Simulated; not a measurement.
System: EuGa4, space group I4/mmm (No. 139), 5 atoms in the cell.

```
Eu Ga
1.0
    -2.20978    2.20978    5.41469
     2.20978   -2.20978    5.41469
     2.20978    2.20978   -5.41469
Eu Ga
1 4
Direct
  0.00000 0.00000 0.00000
  0.75000 0.25000 0.50000
  0.25000 0.75000 0.50000
  0.38000 0.38000 0.00000
  0.62000 0.62000 0.00000
```

Computed with an electronic-structure code: DFT PBE, scalar-relativistic, plane waves, PAW, spin-polarised, 6×6×6 k mesh, 420 eV cutoff, Gaussian smearing of 0.1 eV.

How will the Eu f shell be filled?

Counting eigenvalues over 0.6 as filled, Eu has 7 filled f states (f⁷), 7 up and 0 down; the eigenvalues sum to 6.9.

The run may have settled in a state above the lowest, so this need not be the ground state. The atoms aren't at rest in this cell (largest force 0.4 eV/Å), so the relaxed material can differ. The k mesh is coarse for this system. Spin-orbit coupling is left out, which matters for Eu. Open shells can settle in several states, and this one need not be the lowest.

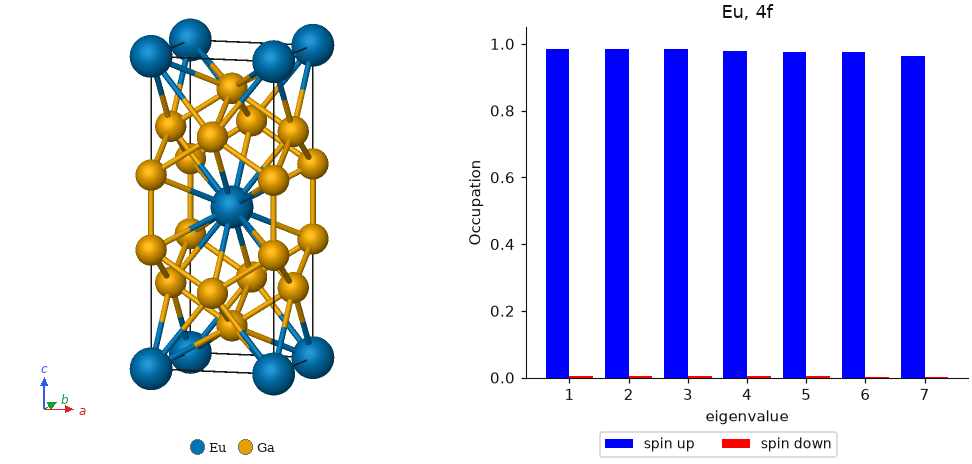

Eigenvalues of the local occupation matrix of the f shell (Löwdin-orthogonalised atomic projectors). The structure is drawn too.

The PBE single point behind this (5 atoms in its input) needed 5.5 s of wall time on 8 threads of Arm Neoverse V2, with a peak memory of 0.67 GiB. Command: `dft run input.yaml --threads 8 --pin off --max-ram 14336MiB --backend cpu --events-out ev --progress --plain --runs-dir out`. The host was shared, so the time is rough. The program was a development build.
